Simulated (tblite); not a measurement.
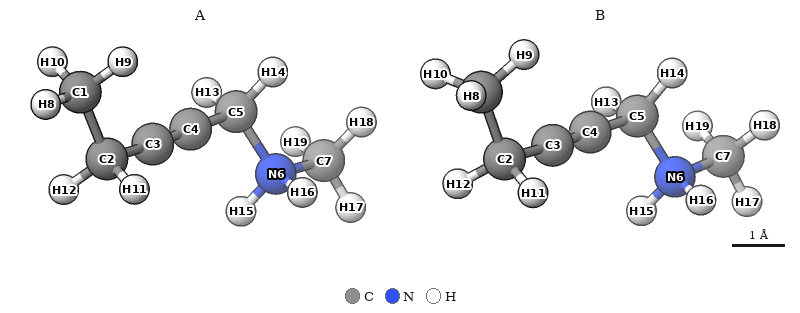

Two geometries of C6H12N (charge +1), drawn at one scale. One is the start of a relaxation, the other its converged end. A ball-and-stick model, seen from a free direction.

These are results of GFN2-xTB geometry optimisation, gas phase (tblite 0.8.0), not measurements. 

Question: Which one is relaxed?

Answer: Structure A is the relaxed one. H8 moves most after the best rigid fit: 0.58 Å. Largest moves by element: H 0.58 Å, C 0.14 Å, N 0.09 Å. Some distances before and after: C5–N6 1.428 → 1.501 Å, C2–C3 1.495 → 1.441 Å, C1–H10 1.120 → 1.087 Å, C1–H9 1.115 → 1.087 Å. Bond angles that change, for instance: C5–N6–C7 105.5° → 113.7°, C7–N6–H15 102.6° → 110.1°, C5–N6–H16 115.4° → 108.0°. Groups turn about C1–C2 by about 30°. After 98 geometry steps the energy has fallen by 51.1 kJ/mol.

The GFN2-xTB geometry optimisation behind this (19 atoms in its input) took 0.8 s of wall time on one thread of AMD EPYC 7R43, with a peak memory of 0.18 GiB. The host was shared, so the time is rough.
